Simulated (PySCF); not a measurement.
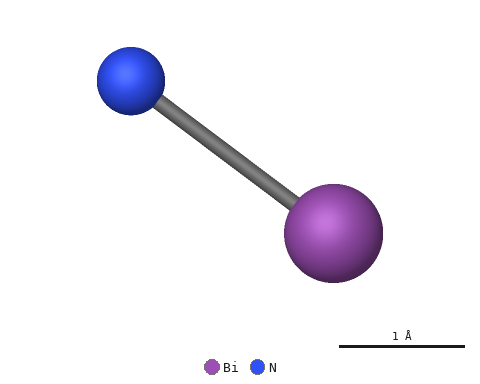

A diatomic species, drawn at its BP86/aug-cc-pVDZ(-PP) (UKS) bond length. State: charge −1, doublet. Singly occupied orbitals: π↑. Program: PySCF 2.14.0; Bi aug-cc-pVDZ-PP with ECP60, N aug-cc-pVDZ; scalar-relativistic core potentials.

Give the equilibrium distance, the harmonic wavenumber and the dissociation energy to ground-configuration atoms with B3LYP/aug-cc-pVDZ(-PP) (UKS); BP86/aug-cc-pVDZ(-PP) (UKS); LC-wPBE/aug-cc-pVDZ(-PP) (UKS); M06/aug-cc-pVDZ(-PP) (UKS); PBE/aug-cc-pVDZ(-PP) (UKS); PBE0/aug-cc-pVDZ(-PP) (UKS); r2SCAN/aug-cc-pVDZ(-PP) (UKS).

The species is BiN⁻.

```csv
level,r_e (Å),ω_e (cm⁻¹),D_e (eV)
B3LYP/aug-cc-pVDZ(-PP) (UKS),2.037,586,2.81
BP86/aug-cc-pVDZ(-PP) (UKS),2.029,652,3.46
LC-wPBE/aug-cc-pVDZ(-PP) (UKS),2.022,573,2.23
M06/aug-cc-pVDZ(-PP) (UKS),2.025,615,2.93
PBE/aug-cc-pVDZ(-PP) (UKS),2.025,655,3.46
PBE0/aug-cc-pVDZ(-PP) (UKS),2.032,577,2.58
r2SCAN/aug-cc-pVDZ(-PP) (UKS),2.041,580,2.65
```

The determinant isn't a pure spin state (⟨S²⟩ up to 1.31).
